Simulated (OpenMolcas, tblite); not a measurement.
How methods differ on CH4F2NSi (SMILES [CH2][Si](N)(F)F)

The species is CH4F2NSi (9 atoms), meant as a doublet with charge 0. As SMILES, `[CH2][Si](N)(F)F`. The coordinates come from a PBE0-D4/def2-TZVP relaxation. This is one conformer, not always the lowest.

Each level gives the vertical ionisation energy (to the singlet cation) (eV). The values are calculated.

| level | kind | program | value (eV) |
| --- | --- | --- | --- |
| GFN2-xTB | semi-empirical | tblite | 14.33 |
| UHF/def2-SVP | Hartree–Fock | OpenMolcas | 9.65 |
| USVWN5/def2-SVP | LDA | OpenMolcas | 9.77 |
| UPBE/def2-SVP | GGA | OpenMolcas | 9.72 |
| U-r2SCAN/def2-SVP | meta-GGA | OpenMolcas | 10.34 |
| UB3LYP/def2-SVP | global hybrid | OpenMolcas | 10.05 |

The values span 9.65 to 14.33 eV. The xTB values lack the empirical shift that such differences need.

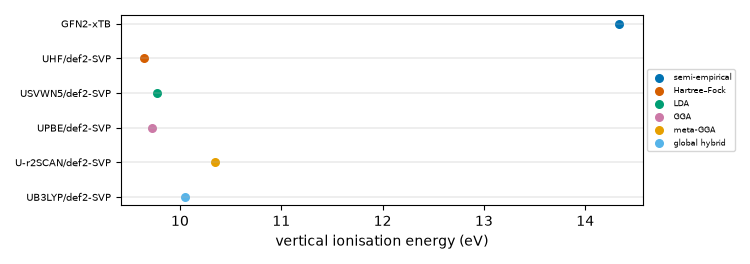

The values of the table, level by level.

Wall-clock times with 9 atoms in the input: OpenMolcas (10 runs), 7.2 to 93 s each. They ran on one thread of various Intel Xeon processors. The hosts were shared, so the times are rough.
